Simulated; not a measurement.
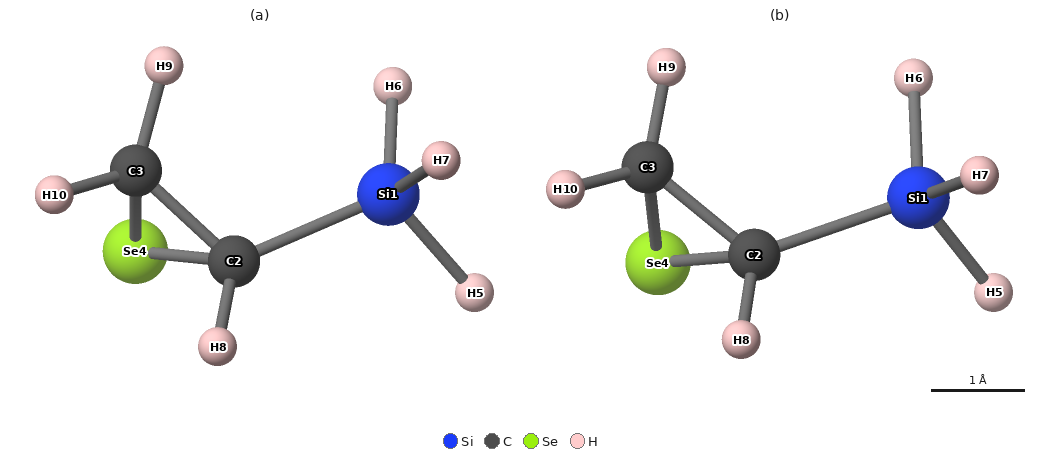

The structure of C2H6SeSi (coarse preliminary run) before (left) and after (right) a relaxation, at one scale.

The picture is a ball-and-stick view, seen face on.

The start comes from a force field.

Computed with RKS PBE-D4/def2-SVP.

Input file:
```yaml
crystal:
  periodic: [false, false, false]
  atoms:
    - {symbol: Si, position_ang: [-0.849900, 1.006500, 0.242000]}
    - {symbol: C, position_ang: [0.133100, -0.226700, -0.672700]}
    - {symbol: C, position_ang: [1.050100, -0.971900, 0.154100]}
    - {symbol: Se, position_ang: [-0.412300, -2.050300, -0.335400]}
    - {symbol: H, position_ang: [-2.119600, 1.309600, -0.558600]}
    - {symbol: H, position_ang: [-1.263000, 0.567300, 1.563300]}
    - {symbol: H, position_ang: [-0.099100, 2.296900, 0.372200]}
    - {symbol: H, position_ang: [0.511100, -0.018100, -1.719700]}
    - {symbol: H, position_ang: [1.116200, -0.688000, 1.287700]}
    - {symbol: H, position_ang: [2.016600, -1.276400, -0.330000]}
basis:
  gaussian: {orbitals: def2-SVP}
hamiltonian: {xc: pbe, dispersion: d4}
relax: {f_tol: 0.03, max_steps: 200}
```

Q: What changed between the two?

A: After 5 geometry steps the energy has fallen by 8.79 kcal/mol. Largest force component: 2.9 eV/Å at the start, 0.021 eV/Å at the end. The largest move after the best rigid fit is that of H7, 0.25 Å. Largest moves by element: H 0.25 Å, Se 0.13 Å, Si 0.12 Å, C 0.11 Å. Among the contacts that change: C3–Se4 1.882 → 1.978 Å, C2–Se4 1.933 → 2.001 Å, C3–H9 1.170 → 1.103 Å, Si1–C2 1.823 → 1.889 Å. Among the angles between lasting bonds that change: Si1–C2–C3 113.9° → 121.1°, C2–Si1–H6 113.9° → 108.1°, Si1–C2–H8 121.3° → 117.2°.

Run time: the run behind this (10 atoms in its input) needed 11 s of wall time on 4 threads of Intel Xeon Platinum 8375C. The host was shared with other jobs. The program was a development build.
